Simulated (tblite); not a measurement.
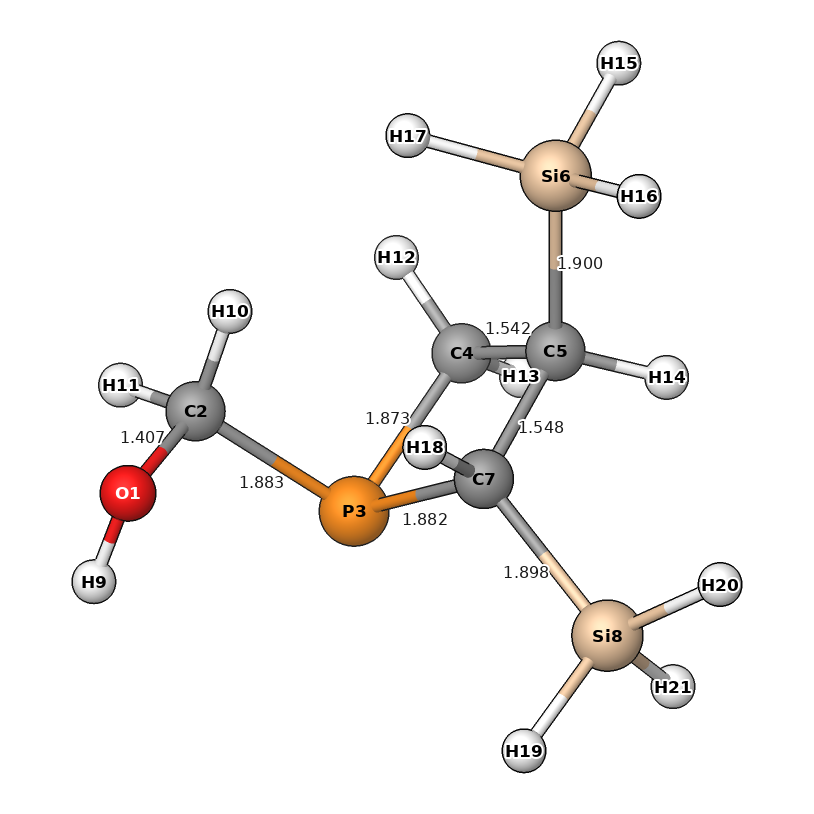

Bond lengths are marked in Å; every bond is drawn as one stick. Computed geometry: GFN2-xTB optimisation. A GFN2-xTB frequency run at this geometry shows a minimum.

> Assign a bond order to each marked bond.

O1–C2 single; C2–P3 single; P3–C4 single; P3–C7 single; C4–C5 single; C5–Si6 single; C5–C7 single; C7–Si8 single.

> Give the structure as SMILES.

OCP1C[C@@H]([SiH3])[C@@H]1[SiH3]
